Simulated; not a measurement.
```xyz
9
charge 0, multiplicity 1
H     0.0019   -1.2793    0.8837
C     0.4525   -0.8145    0.0156
C     0.6475    0.6697    0.0350
C    -0.4084    0.0649   -0.8369
H     1.2042   -1.4203   -0.4745
H     1.5320    1.0731   -0.4420
H     0.3294    1.2127    0.9163
H    -0.2420    0.0570   -1.9069
H    -1.4436    0.1972   -0.5478
```

Describe the molecule in this file.

It has 9 atoms: 3 carbon and 6 hydrogen (C₃H₆). This geometry has D3h symmetry.

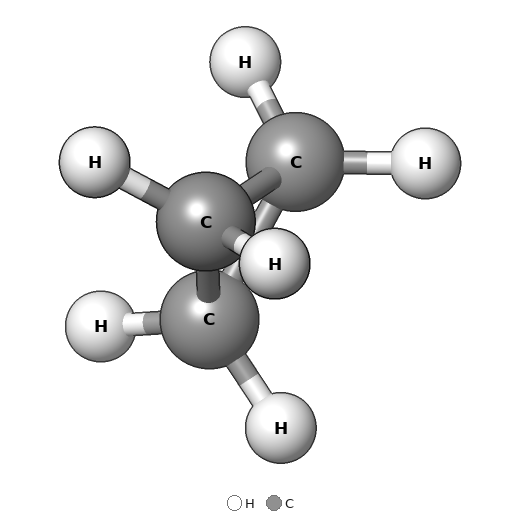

The picture comes from a calculation with the program.

Timing: the PBE0-D4/def2-TZVP relaxation behind this (9 atoms in its input) took 2.3 s of wall time on 4 threads (processor not recorded). The program was a development build.
